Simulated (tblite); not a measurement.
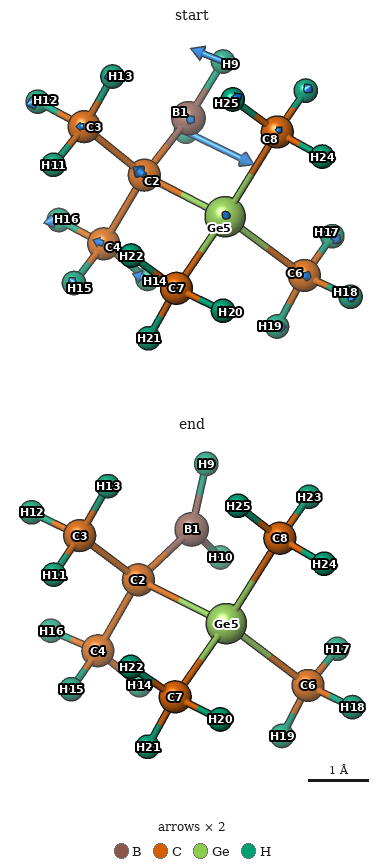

The structure of C6H17BGe before (top) and after (bottom) a relaxation, at one scale. The blue arrows give the displacements, 2 times their true length.

A ball-and-stick model, seen from a free direction.

Method: tblite 0.8.0, GFN2-xTB geometry optimisation, gas phase. 

What changed between the two?

After 55 geometry steps the energy has fallen by 40.3 kJ/mol. The atom that moves furthest after the best rigid fit is H10 (0.70 Å). Largest moves by element: H 0.70 Å, C 0.15 Å, B 0.08 Å, Ge 0.07 Å. Among the contacts that change: C2–Ge5 1.966 → 2.082 Å, B1–C2 1.608 → 1.541 Å, Ge5–C6 1.942 → 1.994 Å, Ge5–C7 1.956 → 2.002 Å. Among the angles between lasting bonds that change: B1–C2–Ge5 107.3° → 97.8°, B1–C2–C3 109.2° → 117.0°, B1–C2–C4 110.5° → 116.7°. Among other motions, groups turn about B1–C2 by about 30°. The run took 0.85 s on 1 thread of Arm Neoverse N1, on a shared host.
